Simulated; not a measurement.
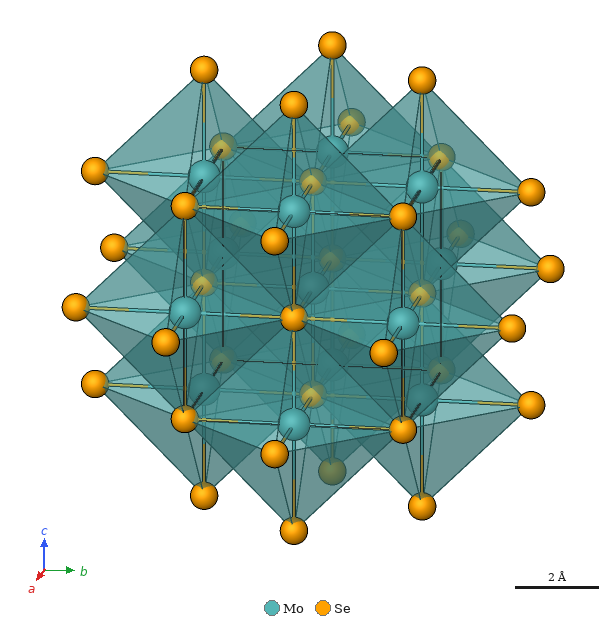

Crystal structure, polyhedral style, seen slightly off an axis. The box is the drawn cell (a repeat of the simulation cell); atoms on or close to its faces, edges and corners are drawn wherever they repeat. Some neighbours outside the box are added.

MoSe, a = 5.337 Å, b = 5.365 Å, c = 5.365 Å, α = 90.00°, β = 90.00°, γ = 90.00°. Strictly the space group is I4/mmm (No. 139, within 0.01 Å). It is a distorted form of a face-centred cubic structure, space group Fm-3m (No. 225) within 0.25 Å: rock salt (NaCl type). The structure was taken from a structure type filled with these elements by a generator (whether the compound takes this form wasn't checked). Earlier steps of the study, as a rule a relaxation of our own, may have changed the cell and positions, so they can lie some per cent off the listed ones. It was run through an electronic-structure code as a DFT input.

This one geometry was computed with an electronic-structure code (DFT, plane waves, PAW) at four levels of theory: LDA, r2SCAN, PBE with spin-orbit coupling and PBEsol.

### Which level gives the highest pressure at this volume, and what does that say about its equilibrium volume?

Highest: r2SCAN (3.2 GPa), which points to the largest equilibrium volume. Lowest, with the smallest volume: LDA (-11.5 GPa). Levels within 0.5 GPa of each other can't be told apart.

### How does the band gap change with the level of theory?

All levels give a metal.

### Collect the results in a table.

| level | cutoff (eV) | k-mesh of the run's cell | gap (eV) | pressure (GPa) | absolute moment (μB/atom) |
| --- | --- | --- | --- | --- | --- |
| LDA | 420 | 12×12×6 | metal | -11.5 | 1.02 |
| r2SCAN | 500 | 12×12×6 | metal | 3.2 | 1.57 |
| PBE with spin-orbit coupling | 420 | 12×12×6 | metal | -0.1 | 1.32 |
| PBEsol | 420 | 12×12×6 | metal | -6.1 | 1.26 |

Gaps are taken on the k-mesh, the band path or extra points of each run.

Wall times with 4 atoms in the input: LDA single point, 23 s; PBEsol single point, 24 s; r2SCAN single point, 46 s; PBE single point with spin-orbit coupling, 3.1 min. They ran on 2 threads of Arm Neoverse V1. Launch command: `dft run input.yaml --threads 2 --pin off --max-ram 2662MiB --backend cpu --events-out ev --progress --plain --runs-dir out`. The times give a sense of scale, and aren't a controlled comparison. The hosts were shared with other jobs. The program was a development build.
